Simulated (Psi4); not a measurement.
# NS (Mononitrogen monosulfide) at UMP2/def2-TZVP (density fitting, density fitting for correlation, sweep point 8)

Aim: the vertical doublet–quartet gap of NS (Mononitrogen monosulfide) at UMP2/def2-TZVP (density fitting, density fitting for correlation, sweep point 8), from 2 runs. 

The calculation is run with Psi4 1.11.

13 further runs of the same task are left out: 12 that didn't finish, 1 set aside as unsound or not needed.

**1. The system as given**

NS has 2 atoms, charge 0, and is taken as a doublet. SMILES: `[N]=S`. The coordinates come from a PBE0-D4/def2-TZVP relaxation.

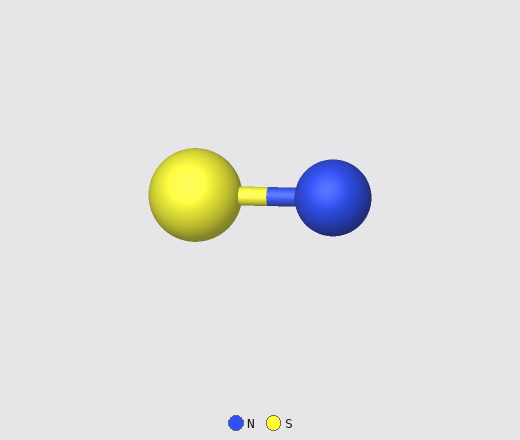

Viewed from a chosen angle; nitrogen blue, sulfur yellow.

**2. The energy at UMP2/def2-TZVP (density fitting, density fitting for correlation, sweep point 8)**

Input file calc.inp:

```
memory 1.6 GB

molecule molecule1 {
  0 2
  N      0.000000     0.000000    -0.011220
  S      0.000000     0.000000     1.474400
  symmetry c1
}

set {
  basis           def2-TZVP
  reference       uhf
  puream          true
  scf_type        df
  num_frozen_docc 6
  maxiter         100
}

energy('mp2')
```

Launch:

```
$ psi4 -i calc.inp -o calc.out -n 1
```

calc.out:

```text
Psi4 1.11 release

   => Loading Basis Set <=

    Name: DEF2-TZVP
    Role: ORBITAL
    Keyword: BASIS

         ---------------------------------------------------------
                                   SCF
                              UHF Reference
                        1 Threads,   1525 MiB Core
         ---------------------------------------------------------

  ==> Geometry <==

    Molecular point group: c1
    Full point group: C_inf_v

    Geometry (in Angstrom), charge = 0, multiplicity = 2:

       Center              X                  Y                   Z               Mass
    ------------   -----------------  -----------------  -----------------  -----------------
         N            0.000000000000     0.000000000000    -1.033131014450    14.003074004430
         S            0.000000000000     0.000000000000     0.452488985550    31.972071174400

  Running in c1 symmetry.

  Rotational constants: A = ************  B =      0.78435  C =      0.78435 [cm^-1]
  Rotational constants: A = ************  B =  23514.22550  C =  23514.22550 [MHz]
  Nuclear repulsion =   39.894352253631489

  Charge       = 0
  Multiplicity = 2
  Electrons    = 23
  Nalpha       = 12
  Nbeta        = 11

  ==> Algorithm <==

  SCF Algorithm Type is DF.
  DIIS enabled.
  MOM disabled.
  Fractional occupation disabled.
  Guess Type is SAD.
  Energy threshold   = 1.00e-08
  Density threshold  = 1.00e-08
  Integral threshold = 1.00e-12

  ==> Primary Basis <==

  Basis Set: DEF2-TZVP
    Blend: DEF2-TZVP
    Number of shells: 24
    Number of basis functions: 68
    Number of Cartesian functions: 78
    Spherical Harmonics?: true
    Max angular momentum: 3

   => Loading Basis Set <=

    Name: (DEF2-TZVP AUX)
    Role: JKFIT
    Keyword: DF_BASIS_SCF

  ==> Integral Setup <==

  DFHelper Memory: AOs need 0.008 GiB; user supplied 1.118 GiB.
  SCF_SUBTYPE=INCORE selected. In-core MEM_DF algorithm will be used.
  Using in-core AOs.

  ==> MemDFJK: Density-Fitted J/K Matrices <==

    J tasked:                   Yes
    K tasked:                   Yes
    wK tasked:                   No
    Memory [MiB]:              1144
    Algorithm:                 Core
    Schwarz Cutoff:           1E-12
    Mask sparsity (%):       0.2163
    Fitting Condition:        1E-10

   => Auxiliary Basis Set <=

  Basis Set: (DEF2-TZVP AUX)
    Blend: DEF2-UNIVERSAL-JKFIT
    Number of shells: 63
    Number of basis functions: 205
    Number of Cartesian functions: 248
    Spherical Harmonics?: true
    Max angular momentum: 4

  Minimum eigenvalue in the overlap matrix is 1.9370880964E-03.
  Reciprocal condition number of the overlap matrix is 4.4832761136E-04.
    Using symmetric orthogonalization.

  ==> Pre-Iterations <==

  SCF Guess: Superposition of Atomic Densities via on-the-fly atomic UHF (no occupation information).

   -------------------------
    Irrep   Nso     Nmo
   -------------------------
     A         68      68
   -------------------------
    Total      68      68
   -------------------------

  ==> Iterations <==

                           Total Energy        Delta E     RMS |[F,P]|

   @DF-UHF iter SAD:  -451.31641809433643   -4.51316e+02   0.00000e+00
   @DF-UHF iter   1:  -451.87102712154501   -5.54609e-01   5.18833e-03 DIIS/ADIIS
   @DF-UHF iter   2:  -451.89150289222209   -2.04758e-02   4.84647e-03 DIIS/ADIIS
   @DF-UHF iter   3:  -451.94043306284391   -4.89302e-02   7.34834e-04 DIIS/ADIIS
   @DF-UHF iter   4:  -451.94318342349857   -2.75036e-03   3.91997e-04 DIIS/ADIIS
   @DF-UHF iter   5:  -451.94431856278339   -1.13514e-03   1.68125e-04 DIIS/ADIIS
   @DF-UHF iter   6:  -451.94473589640774   -4.17334e-04   1.14684e-04 DIIS/ADIIS
   @DF-UHF iter   7:  -451.94501490209672   -2.79006e-04   1.11747e-04 DIIS/ADIIS
   @DF-UHF iter   8:  -451.94506374690877   -4.88448e-05   1.12685e-04 DIIS/ADIIS
   @DF-UHF iter   9:  -451.94449613581577    5.67611e-04   9.63526e-05 DIIS
   @DF-UHF iter  10:  -451.94403584351500    4.60292e-04   7.53581e-05 DIIS
   @DF-UHF iter  11:  -451.94394695631570    8.88872e-05   4.38363e-05 DIIS
   @DF-UHF iter  12:  -451.94396956205662   -2.26057e-05   1.54149e-05 DIIS
   @DF-UHF iter  13:  -451.94397052645365   -9.64397e-07   7.22612e-06 DIIS
   @DF-UHF iter  14:  -451.94397062246588   -9.60122e-08   2.19439e-06 DIIS
   @DF-UHF iter  15:  -451.94397064790388   -2.54380e-08   8.35997e-07 DIIS
   @DF-UHF iter  16:  -451.94397065441808   -6.51420e-09   2.62312e-07 DIIS
   @DF-UHF iter  17:  -451.94397065433338    8.46967e-11   9.27039e-08 DIIS
   @DF-UHF iter  18:  -451.94397065438892   -5.55360e-11   3.57135e-08 DIIS
   @DF-UHF iter  19:  -451.94397065439802   -9.09495e-12   1.37570e-08 DIIS
   @DF-UHF iter  20:  -451.94397065439489    3.12639e-12   4.67081e-09 DIIS
  Energy and wave function converged.

  ==> Post-Iterations <==

   @Spin Contamination Metric:   6.866001784E-02
   @S^2 Expected:                7.500000000E-01
   @S^2 Observed:                8.186600178E-01
   @S   Expected:                5.000000000E-01
   @S   Observed:                5.000000000E-01

    Orbital Energies [Eh]
    ---------------------

    Alpha Occupied:

       1A    -92.029700     2A    -15.665220     3A     -9.032922
       4A     -6.717506     5A     -6.715613     6A     -6.711344
       7A     -1.253904     8A     -0.831322     9A     -0.615947
      10A     -0.565972    11A     -0.497678    12A     -0.369409

    Alpha Virtual:

      13A      0.028752    14A      0.175303    15A      0.356604
      16A      0.378236    17A      0.381993    18A      0.442497
      19A      0.476815    20A      0.477295    21A      0.509256
      22A      0.523752    23A      0.551483    24A      0.600088
      25A      0.632766    26A      0.779062    27A      1.061145
      28A      1.241751    29A      1.242666    30A      1.520860
      31A      1.532826    32A      1.552602    33A      1.714344
      34A      1.714453    35A      1.777982    36A      1.783427
      37A      1.874576    38A      1.874578    39A      1.946325
      40A      2.006171    41A      2.006478    42A      2.025298
      43A      2.030501    44A      2.132897    45A      2.209724
      46A      2.244687    47A      2.279537    48A      2.692552
      49A      2.703260    50A      2.736908    51A      3.224969
      52A      4.213602    53A      4.213602    54A      4.357844
      55A      4.357881    56A      4.635175    57A      4.640962
      58A      4.867662    59A      4.868435    60A      4.953117
      61A      5.263917    62A      5.271249    63A      5.579941
      64A      9.460023    65A      9.466657    66A      9.923762
      67A     20.589959    68A     32.600994

    Beta Occupied:

       1A    -92.023949     2A    -15.644970     3A     -9.027309
       4A     -6.709855     5A     -6.704712     6A     -6.699813
       7A     -1.215041     8A     -0.750539     9A     -0.535859
      10A     -0.500121    11A     -0.454839

    Beta Virtual:

      12A      0.028043    13A      0.081273    14A      0.187697
      15A      0.360946    16A      0.389641    17A      0.398956
      18A      0.450766    19A      0.515574    20A      0.515657
      21A      0.528377    22A      0.544403    23A      0.575264
      24A      0.635844    25A      0.666400    26A      0.796118
      27A      1.078580    28A      1.271079    29A      1.271084
      30A      1.529996    31A      1.558748    32A      1.563124
      33A      1.732073    34A      1.732378    35A      1.780157
      36A      1.798879    37A      1.901915    38A      1.901938
      39A      1.953649    40A      2.025485    41A      2.025680
      42A      2.042160    43A      2.062347    44A      2.141857
      45A      2.227681    46A      2.274879    47A      2.315558
      48A      2.701292    49A      2.737859    50A      2.745716
      51A      3.235667    52A      4.238809    53A      4.238822
      54A      4.375442    55A      4.375606    56A      4.638200
      57A      4.675776    58A      4.910035    59A      4.914895
      60A      4.975803    61A      5.268411    62A      5.307364
      63A      5.591339    64A      9.469951    65A      9.483428
      66A      9.925605    67A     20.598058    68A     32.613435

    Final Occupation by Irrep:
              A
    DOCC [    11 ]
    SOCC [     1 ]
    NA   [    12 ]
    NB   [    11 ]

  @DF-UHF Final Energy:  -451.94397065439489

   => Energetics <=

    Nuclear Repulsion Energy =             39.8943522536314887
    One-Electron Energy =                -702.4031010004753171
    Two-Electron Energy =                 210.5647780924489609
    Total Energy =                       -451.9439706543948887

  UHF NO Occupations:
  HONO-2 :   10  A 1.9904013
  HONO-1 :   11  A 1.9782438
  HONO-0 :   12  A 1.0000000
  LUNO+0 :   13  A 0.0217562
  LUNO+1 :   14  A 0.0095987
  LUNO+2 :   15  A 0.0019673
  LUNO+3 :   16  A 0.0011585

Computation Completed

Properties will be evaluated at   0.000000,   0.000000,   0.000000 [a0]

Properties computed using the SCF density matrix

 Multipole Moments:

 ------------------------------------------------------------------------------------
     Multipole            Electronic (a.u.)      Nuclear  (a.u.)        Total (a.u.)
 ------------------------------------------------------------------------------------

 L = 1.  Multiply by 2.5417464519 to convert [e a0] to [Debye]
 Dipole X            :          0.0000000            0.0000000            0.0000000
 Dipole Y            :         -0.0000000            0.0000000           -0.0000000
 Dipole Z            :          0.6687078            0.0149414            0.6836492
 Magnitude           :                                                    0.6836492

 ------------------------------------------------------------------------------------

	total time  =          1 seconds =       0.02 minutes

  //>>>>>>>>>>>>>>>>>>>>>>>>>>>>>>>>>>>//
  //               DFMP2               //
  //<<<<<<<<<<<<<<<<<<<<<<<<<<<<<<<<<<<//

   => Loading Basis Set <=

    Name: (DEF2-TZVP AUX)
    Role: RIFIT
    Keyword: DF_BASIS_MP2

	 --------------------------------------------------------
	                          DF-MP2
	      2nd-Order Density-Fitted Moller-Plesset Theory
	              UMP2 Wavefunction,   1 Threads

	 --------------------------------------------------------

	 --------------------------------------------------------
	                 NBF =    68, NAUX =   189
	 --------------------------------------------------------
	   CLASS    FOCC     OCC    AOCC    AVIR     VIR    FVIR
	   ALPHA       6      12       6      56      56       0
	    BETA       6      11       5      57      57       0
	 --------------------------------------------------------

	-----------------------------------------------------------
	 ==================> DF-MP2 Energies <====================
	-----------------------------------------------------------
	 Reference Energy          =    -451.9439706543948887 [Eh]
	 Singles Energy            =      -0.0000000000000000 [Eh]
	 Same-Spin Energy          =      -0.0876263011297523 [Eh]
	 Opposite-Spin Energy      =      -0.2525892292360253 [Eh]
	 Correlation Energy        =      -0.3402155303657777 [Eh]
	 Total Energy              =    -452.2841861847606424 [Eh]
	-----------------------------------------------------------
	 ================> DF-SCS-MP2 Energies <==================
	-----------------------------------------------------------
	 SCS Same-Spin Scale       =       0.3333333333333333 [-]
	 SCS Opposite-Spin Scale   =       1.2000000000000000 [-]
	 SCS Same-Spin Energy      =      -0.0292087670432508 [Eh]
	 SCS Opposite-Spin Energy  =      -0.3031070750832304 [Eh]
	 SCS Correlation Energy    =      -0.3323158421264811 [Eh]
	 SCS Total Energy          =    -452.2762864965213794 [Eh]
	-----------------------------------------------------------

	total time  =          0 seconds =       0.00 minutes

    Psi4 run time: 0:00:01.76
```

Wall time 3.6 s (1 thread of Intel Xeon at 2.70GHz, shared host); peak memory 0.2 GiB.

[end of part 1 of 2]
